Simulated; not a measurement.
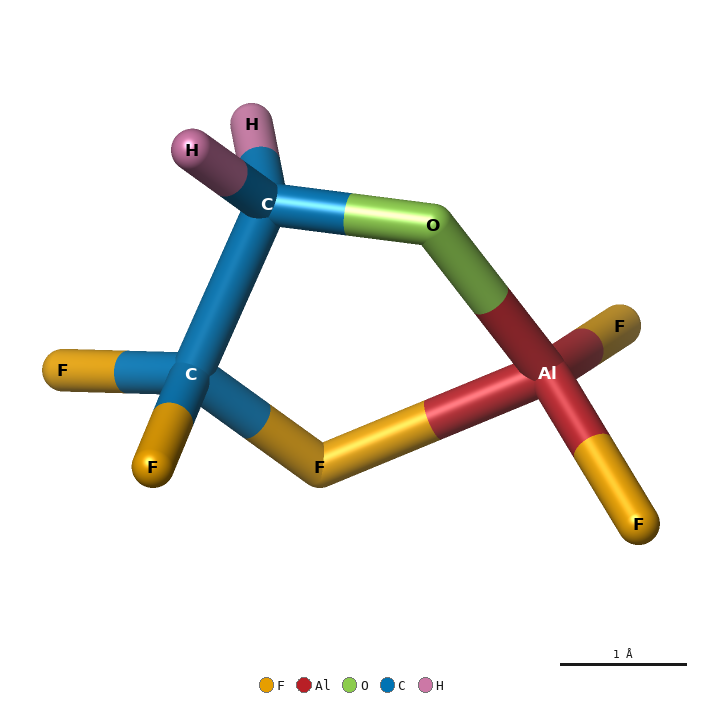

The structure as it stands in the input.

Input:

```yaml
crystal:
  periodic: [false, false, false]
  atoms:
    - {symbol: F, position_ang: [0.684387, -2.525448, 1.401180]}
    - {symbol: Al, position_ang: [1.068104, -1.345866, 0.333038]}
    - {symbol: F, position_ang: [2.007124, -1.731466, -0.956057]}
    - {symbol: O, position_ang: [0.988132, 0.293725, 0.847495]}
    - {symbol: C, position_ang: [0.180481, 1.143728, 0.119662]}
    - {symbol: C, position_ang: [-1.078095, 0.402456, -0.297077]}
    - {symbol: F, position_ang: [-1.668568, 0.865591, -1.374336]}
    - {symbol: F, position_ang: [-0.668881, -0.928987, -0.625133]}
    - {symbol: F, position_ang: [-1.969500, 0.249069, 0.657704]}
    - {symbol: H, position_ang: [-0.134233, 2.008869, 0.713808]}
    - {symbol: H, position_ang: [0.656350, 1.511429, -0.799683]}
basis:
  gaussian: {orbitals: def2-SVP}
hamiltonian: {xc: {name: revPBE}}
md: {timestep: 2 fs, n_steps: 30, ensemble: nvt_langevin, temperature: 1500, initial_velocities: maxwell_boltzmann, friction: 0.01, seed: 552}
```

Command:

```sh
dft run in.yaml --threads 2 --pin off --events-out ev --progress --plain --max-ram 32768MiB --backend cpu
```

Result (its end):

```
mean field -24315.63049977 eV, -893.5829391403 hartree, gradient 2.0e-5 eV, S^2 0.000000; 1 other end points of the search recorded, 0 dependent functions left out
the calculation of the forces begins
reference -24315.63054818 eV, -893.5829409192 hartree; 40, 40 occupied and 100, 100 virtual orbitals, 1508 factors
md step    30: t =    60.00 fs  T =  1890.5 K  F+E_penalty+E_count = -24315.63049977 eV  E_kin = 2.687987 eV  (31 SCF iters)
Total energy: -24315.63054818 eV, -893.5829409192 hartree
Atom 0 at    -0.100877    -2.869210     1.253456 Å, force     1.563959     0.956947    -1.011457 eV/Å
Atom 1 at     1.002952    -1.794804     0.417233 Å, force    -2.765017    -1.123059     1.714654 eV/Å
Atom 2 at     2.243069    -2.032394    -0.591281 Å, force     1.360579    -1.007102    -1.239700 eV/Å
Atom 3 at     1.031057    -0.159507     0.910252 Å, force     0.742082    -0.257491     1.461356 eV/Å
Atom 4 at     0.381156     0.779428     0.232705 Å, force    -5.272414     1.311145     3.854551 eV/Å
Atom 5 at    -0.989296     0.288052    -0.348204 Å, force    -2.571293     1.682298    -0.758031 eV/Å
Atom 6 at    -1.564875     0.974897    -1.435248 Å, force     1.821433    -0.347635     0.942453 eV/Å
Atom 7 at    -0.684524    -0.964640    -0.855597 Å, force    -0.163163    -1.190686    -0.028382 eV/Å
Atom 8 at    -2.114436     0.201274     0.471218 Å, force     2.032315    -0.587659    -0.011130 eV/Å
Atom 9 at     0.184401     1.815424     0.732630 Å, force    -0.365920    -1.389346     0.898875 eV/Å
Atom 10 at     0.809855     1.270333    -0.491030 Å, force     3.617439     1.952587    -5.823189 eV/Å
Dipole moment:     0.163764     0.283804    -0.086314 e Å
```

The run converged.

The run behind this (11 atoms in its input) needed 85 s of wall time on 2 threads of AMD EPYC 7R13. The host was shared with other jobs. The program was a development build.
